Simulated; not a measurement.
# Emission and its phonon sideband

A model of a colour centre with displaced harmonic modes; the modes are chosen for illustration and stand for no material. The left panel shows four vibrations and how strongly an electronic transition excites each, the right one the spectrum that follows, at 77 K, 150 K and 200 K. The transition without any vibration lies at 2.235 eV (dashed).

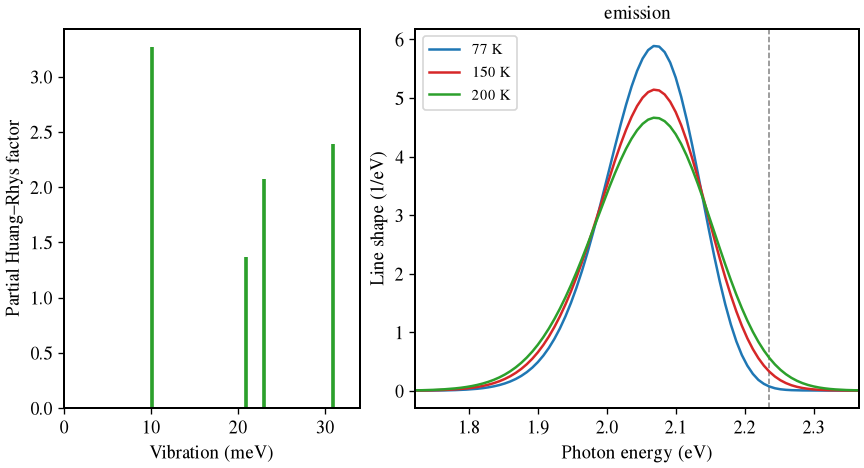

The Huang–Rhys factors add up to 9.10, the mean number of quanta that the transition leaves behind at low temperature. The mode at 30.9 meV carries the largest part of the relaxation energy, which is 0.18 eV in all. At absolute zero the zero-phonon line has a share exp(−9.10) = 0.00011 of the line shape, before the factor of the photon energy that emission and absorption add, so the spectrum is all sideband. From 77 K to 200 K the emission's width at half height goes from 152 to 192 meV.

Unless a measurement is named, the values are calculated.

The run (sum-sidebands (post-processing)) took 0.89 s on 1 thread of Arm Neoverse N1, shared host.
